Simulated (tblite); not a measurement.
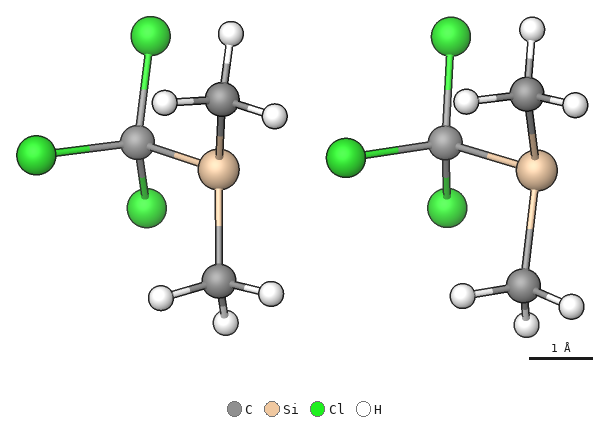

Two geometries of C₃H₆Cl₃Si (multiplicity 2), drawn at one scale. One is the start of a relaxation, the other its converged end. Style: ball-and-stick. Shown from a free direction.

Theory: tblite 0.8.0, GFN2-xTB geometry optimisation, gas phase. 

Q: Which geometry has the lower energy?

A: The right one is the relaxed one. Over 43 geometry steps the energy falls by 0.279 eV. The Si atom moves most after the best rigid fit: 0.23 Å. By element the largest moves are Si 0.23 Å, H 0.21 Å, Cl 0.15 Å, C 0.09 Å. Among the contacts that change: C–Si 1.838 → 1.962 Å, C–Si 1.842 → 1.902 Å, C–H 1.106 → 1.085 Å, C–Cl 1.782 → 1.799 Å. Among the angles between lasting bonds that change: C–Si–C 114.0° → 106.0°, C–Si–C 112.0° → 115.9°, Si–C–H 112.2° → 110.1°. Cost: 0.62 s on 1 thread of Arm Neoverse N1, with other jobs on the host.
